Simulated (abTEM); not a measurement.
# How SnP diffracts electrons along [001]

SnP (space group Fm3̄m, No. 225), a = 5.581 Å. A parallel beam of 300 keV electrons enters along [001]; the intensities behind ever thicker crystals come from a multislice simulation (abTEM), averaged over 3 snapshots of vibrating atoms. Each diffracted beam stands for itself alone; its equivalents by symmetry are as strong.

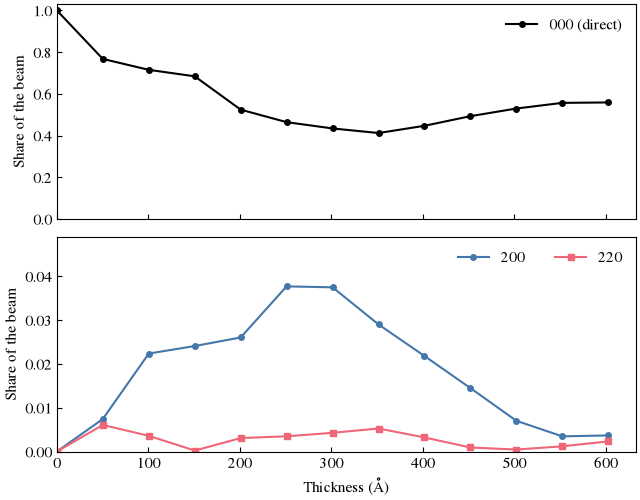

The direct beam falls to 41 % near 352 Å and is back at 56 % near 603 Å. Electrons scatter so strongly that those in the diffracted beams are scattered back again; in thick crystals intensity swings to and fro between the beams. The strongest diffracted beam, 200, reaches 3.8 % at 251 Å. The potential includes the change by bonding. With free atoms instead, the largest difference among the thicknesses shown is on 000 at 251 Å: 45.4 instead of 46.4 %. The run says nothing on whether this crystal structure is the stable one.

Measured cost: 24 s on 1 thread of AMD EPYC 7B13 (Zen 3), shared host (abTEM, diffraction pattern, SnP).
